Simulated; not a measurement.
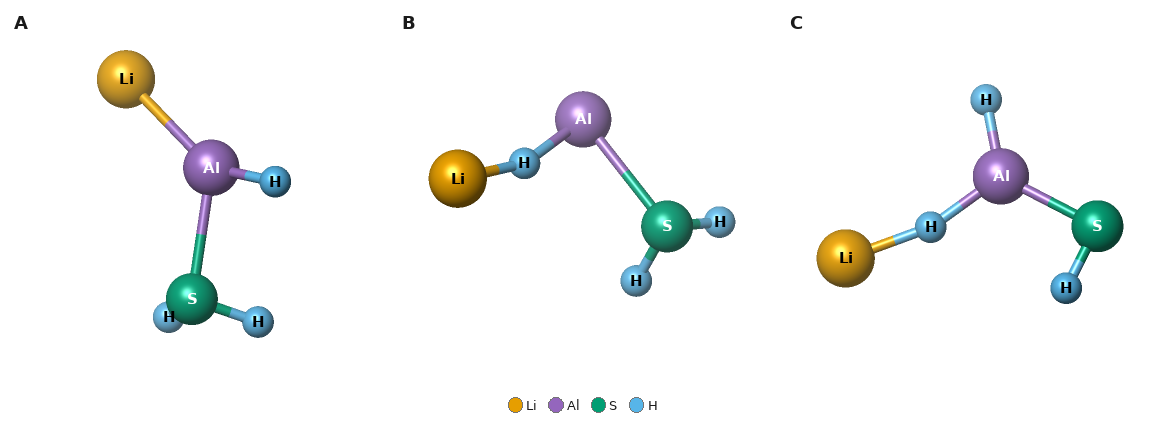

3 stationary structures of one formula. State: charge +1, singlet. Geometries: PBE0-D4/def2-TZVP. Electronic energies: RHF-CCSD(T) (frozen core)/def2-TZVPP, without zero-point energy. No frequency run is at hand to confirm each as a minimum.

**Which structure is the most stable?**

C is lowest (Cs); A lies 1.271 eV above it (C1), B lies 1.347 eV above it (C1).

Cost: 3 timed runs behind this (CCSD(T)/def2-TZVPP; inputs of 6 atoms) took 22 to 38 s of wall time each, on 2 threads of Intel Xeon at 2.5 GHz. The hosts were shared, and the program was a development build.
